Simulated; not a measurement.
# What HgTe (model cell, started as NiAs type) distorts into, part 3 of 3

Wanted: the energy along a soft mode of HgTe (model cell, started as NiAs type) and the structure at the end.

DFT PBE, scalar-relativistic, plane waves, PAW.

So far. Step 5 (Energy along the mode, all amplitudes (two of the runs …): The lowest of the steps tried is at 0.22 Å, 2.26 meV/atom below the parent; the bottom of the well need not coincide with a step. Step 7 (The new phase in its own primitive cell): The largest force component left is 0.73 meV/Å and the pressure is -0.001 GPa, within the tolerances set. The cell now holds 33.29 Å³/atom. The relaxed cell has a, b, c = 7.202, 8.416, 4.394 Å (conventional setting).

The structure was built from a prototype and need not be the compound's stable phase.

### 8. Modes of the new phase, k-mesh 4×4×8

A relaxed structure may still be a saddle point, so its zone-centre modes are computed. No field response is asked, since the mesh shows no gap.

Input file input.yaml:

```yaml
crystal:
  lattice:
    - [7.2016543733, 0.0, 0.0]
    - [0.0, 8.4160126624, 0.0]
    - [0.0, 0.0, 4.3940594536]
  atoms:
    - { symbol: Hg, position: [0.5, 0.0, 0.5] }
    - { symbol: Hg, position: [0.0, 0.0, 0.0] }
    - { symbol: Hg, position: [0.5, 0.5, 0.5] }
    - { symbol: Hg, position: [0.0, 0.5, 0.0] }
    - { symbol: Te, position: [0.3073962937, 0.1826102632, 0.0] }
    - { symbol: Te, position: [0.8073962937, 0.3173897368, 0.5] }
    - { symbol: Te, position: [0.1926037063, 0.6826102632, 0.5] }
    - { symbol: Te, position: [0.6926037063, 0.8173897368, 0.0] }
kpoints:
  mp_grid: { grid: [4, 4, 8] }
hamiltonian:
  xc: pbe
scf:
  occupations: { method: methfessel_paxton, width: 0.15 }
output:
  eigenvalues: true
phonons:
  method: dfpt
```

Run with:

```console
> dft run input.yaml --threads 4 --pin off --max-ram 7168MiB --backend cpu --events-out ev --progress --plain --runs-dir out
```

Numbers of over 12 decimals in the logs are rounded to 6 here.

The program printed:

```text
zone centre: on kpoints.mp_grid the ground state, and the responses unless they are solved on pairs of k-points, stand on 50 of the mesh's 128 k-points, reduced under 2 symmetry operations, with k and −k counted as one. Each operation leaves every solved displacement unchanged or reverses it
[...]
Crystal: 8 atoms, lattice volume = 266.320 Å³
Basis set: ecut = 420 eV, 5211 PW (Γ), exchange–correlation on 100×120×60 points (8 copies of the dense FFT grid, shifted against one another)
Bands: 87, of which v1, the nominal top of the filled ones, is band 72 counted from 1 (71 counted from 0)
Symmetry: 8 space group operations
k-points: 50 of 128 (irreducible under 2 space group operations, time reversal used)
[...]
SCF iter   1: F=—  HF=-83173.825200 eV  |F-HF|=—  |Δ(HF+E_count)|=         —  Δρ=2.48e-3  dr2=3.47e-2  ethr=1.77e-3  ⟨swp⟩=6.9  Hψ=17511  notcnv=0  defer=18
[...]
SCF iter  10: F=-83173.820260 eV  HF=-83173.820260 eV  |F-HF|=0.00e0  |Δ(HF+E_count)|=  4.37e-11  S|Δr|=    0.00e0  Δρ=3.77e-8  dr2=2.08e-12  ethr=1.00e-12  ⟨swp⟩=11.0  Hψ=25085  notcnv=0
SCF 1 converged in 10 iterations: F = -83173.820260 eV  dr2 = 2.08e-12
[...]
DFPT response loops at Γ: preconditioner auto → Kerker (q_TF=auto, 2.463 Å⁻¹) (partly filled bands, converged f_vac=0.078); β = 1.00, the filter's whole step (`scf.mixing.beta` (0.50) is not read by the response loops under this deck's `scf.mixing.preconditioner`; to damp them name `kerker` or `kerker_dos`, under which they read `scf.mixing.beta`, and type it under 1.00, their step now; both keys bind the ground state too); Broyden in place of MSR1
SCF converged after 10 iterations
[...]
Free energy (F): -83173.820260 eV
[...]
Internal energy: -83173.823744 eV  (E = F + TS)
E sigma→0 (E₀):  -83173.821131 eV
Entropy (-TS):   0.003484 eV (0.436 meV/atom)
Fermi energy:    9.009254 eV
[...]
--- Band table (eV; the first three rows and the last of 50) ---
  k-point 0: bands = [... 68 lower, 7.9947, 8.0878, 8.8526, 9.1471, 9.2457, 10.3785, 10.6348, 10.9086, ... 11 higher]
  k-point 1: bands = [... 68 lower, 7.7303, 7.9428, 8.3967, 8.5972, 9.7126, 10.1327, 11.0074, 11.3752, ... 11 higher]
  k-point 2: bands = [... 68 lower, 7.3173, 7.3875, 8.1015, 8.1622, 9.4823, 10.3083, 10.6018, 11.7164, ... 11 higher]
  k-point 49: bands = [... 68 lower, 7.0552, 7.0552, 8.0319, 8.0319, 9.4366, 9.4366, 9.9383, 9.9383, ... 11 higher]
--- Phonons (Γ-DFPT): 9 representative perturbations + reference, on 50 of 128 k-points (Σ response iterations 32) ---
  k mesh reduced under 2 symmetry operations, with k and −k counted as one. Each operation leaves every solved displacement unchanged or reverses it
  ASR residual: 2.720e-4 → 0.000e0 eV/Å²; symmetrization residual: 4.513e-5 eV/Å²
  ASR residual per site (eV/Å²): 2.72e-4 7.58e-5 7.58e-5 2.72e-4 1.60e-4 1.60e-4 1.60e-4 1.60e-4
  Γ frequencies (cm⁻¹): -49.98 -29.86 -27.10 -11.13 0.00 0.00 0.00 18.72 30.53 32.74 32.75 38.81 45.29 51.36 81.26 81.58 83.04 84.45 90.43 93.33 112.63 123.15 179.67 180.09
  non-analytic LO–TO correction: not included (Born effective charges unavailable; polar crystals: no LO–TO splitting at Γ)
```

Elapsed: 1.9 min, on 4 threads of AMD EPYC 9R45, shared host; peak memory 3.4 GiB.

This step gave:

| Quantity | Value |
| --- | --- |
| sum-rule residual before enforcement | 2.72e-4 eV/Å² |
| point group | mmm |
| highest optical mode at the zone centre (no LO-TO term) | 180.1 cm⁻¹ |
| lowest optical zone-centre mode | -49.98 cm⁻¹ |

Patterns of degenerate modes are one choice out of their space. The modes at Γ (shares of kinetic energy by element, %) (negative means imaginary):

| mode | frequency (cm⁻¹) | symmetry | Hg % | Te % |
| --- | --- | --- | --- | --- |
| 1 | -50.0 | B3g | 0 | 100 |
| 2 | -29.9 | B2g | 0 | 100 |
| 3 | -27.1 | B3u | 82 | 18 |
| 4 | -11.1 | B2u | 93 | 7 |
| 5 | 0.0 | acoustic | 61 | 39 |
| 6 | 0.0 | acoustic | 61 | 39 |
| 7 | 0.0 | acoustic | 61 | 39 |
| 8 | 18.7 | Au | 70 | 30 |
| 9 | 30.5 | B3u | 98 | 2 |
| 10 | 32.7 | not assigned | 89 | 11 |
| 11 | 32.8 | not assigned | 63 | 37 |
| 12 | 38.8 | B1u | 91 | 9 |
| 13 | 45.3 | B2u | 69 | 31 |
| 14 | 51.4 | B3u | 61 | 39 |
| 15 | 81.3 | B1u | 48 | 52 |
| 16 | 81.6 | Au | 41 | 59 |
| 17 | 83.0 | B2u | 61 | 39 |
| 18 | 84.5 | Ag | 0 | 100 |
| 19 | 90.4 | B3u | 44 | 56 |
| 20 | 93.3 | B1g | 0 | 100 |
| 21 | 112.6 | Ag | 0 | 100 |
| 22 | 123.2 | B1g | 0 | 100 |
| 23 | 179.7 | B2u | 53 | 47 |
| 24 | 180.1 | B3u | 54 | 46 |

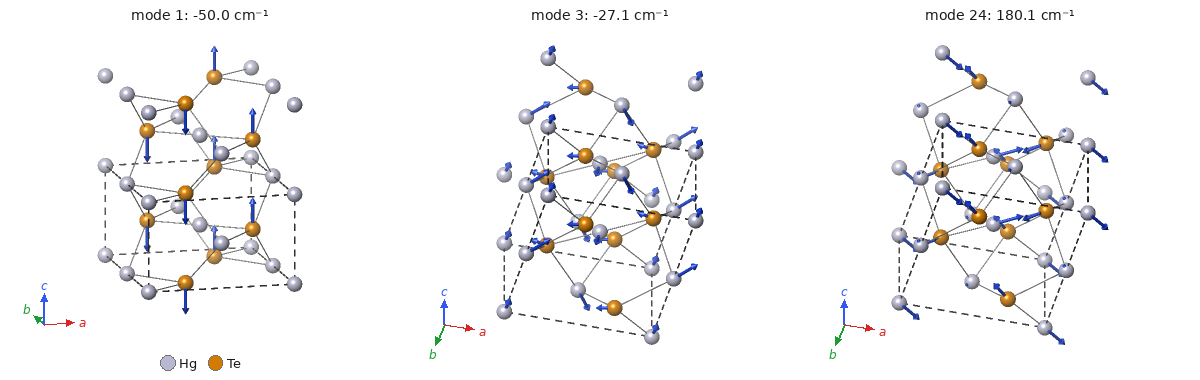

Displacement patterns of modes 1, 3 and 24 at Γ; arrows are exaggerated. Bonds to atoms that aren't drawn are left out. 1×1×2 cells are drawn. Some periodic images of atoms are drawn too.

Before it was imposed, the acoustic sum rule was missed by 2.7e-4 eV/Å². Small misses are needed for a sound result but don't prove that mesh and cutoff are converged. The lowest optical mode is imaginary, 50.0i cm⁻¹, so the energy falls along it.

### 9. The phases reached

The phases reached along the modes that were followed are set side by side.

Energies are those of the first relaxation, on the mesh of the frozen mode; space group, volume and gap are those of the last relaxation. Phases, by row:

| mode frozen in | space group | energy from parent (meV/atom) | volume (Å³/atom) | gap on mesh (eV) | lowest zone-centre optical mode (cm⁻¹) | largest shift (Å) |
| --- | --- | --- | --- | --- | --- | --- |
| parent | P6_3/mmc | 0 | 29.4 | 0 | – | – |
| q = (0, -0.5, 0), 32i cm⁻¹ | Pnnm | -57.66 | 33.29 | 0 | -50 | 0.597 |

### 10. Outcome

```
unstable mode of the parent                                                      : q = (0, -0.5, 0), 32i cm⁻¹
depth at the lowest point sampled                                                : 2.26 meV/atom
largest atomic shift at that point                                               : 0.22 Å
space group reached (within 0.01 Å)                                              : Pnnm
energy gained over the parent (first relaxation, on the mesh of the frozen mode) : 57.7 meV/atom
volume per atom, phase reached                                                   : 33.3 Å³
lowest optical zone-centre mode, phase reached                                   : -50.0 cm⁻¹
highest optical mode at the zone centre (no LO-TO term), phase reached           : 180 cm⁻¹
```

In words: Along this mode the structure falls into Pnnm, 57.7 meV/atom below the parent. At the parent's cell the well is 2.261 meV/atom deep on the steps tried, with its lowest point at a shift of 0.22 Å. Relaxing atoms and cell changes the gain by +55.40 meV/atom against the lowest step (energies at zero smearing). Most of the total comes from this relaxation. The new phase still has an imaginary mode at the zone centre of its cell, so it is a saddle point on the way to a lower structure. Each path keeps the symmetry of its pattern, so a lower phase may lie along a pattern not tried. The q mesh is too sparse to interpolate, so only the solved wavevectors are given. With no gap, or one that is small against the smearing, the frequencies hang on the k mesh and the smearing, most of all near Kohn anomalies. A semilocal functional can close a gap that the real compound would have, so the metallic treatment may be an artefact of the level. Spin-orbit coupling is left out, which can matter for the heavy elements here. A phonon run warned that its eigensolver left some bands unconverged in a pass. The starting cell was built on a prototype and not taken from a measurement, so the phase need not exist.

[Logs are printed without paths, hosts, clocks, repeated set-up lines and the standing remarks that a program may print on its own settings, such as how far it seeks lower states.]

[Hosts, paths, dates, database ids (printed as entryN), source tags and the programs' standing remarks are cut or masked in the printed files.]
